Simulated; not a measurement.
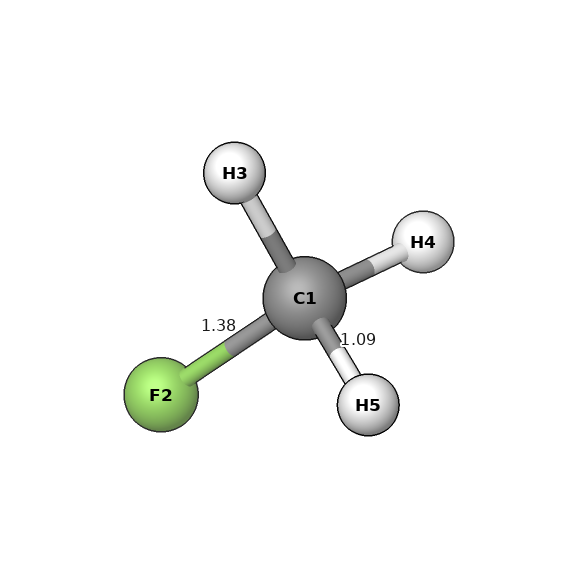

Bond lengths are marked in Å; every bond is drawn as one stick. The computed structure is the end point of a PBE0-D4/def2-TZVP optimisation. No frequency run is at hand to confirm it as a minimum.

### Assign a bond order to each marked bond.

C1–F2 single; C1–H5 single.

### Write the SMILES.

CF

Run time: a run of the PBE0-D4/def2-TZVP relaxation behind this (5 atoms in its input) took 9.5 s of wall time on 2 threads of AMD EPYC 7571. The host was shared with other jobs. The program was a development build.
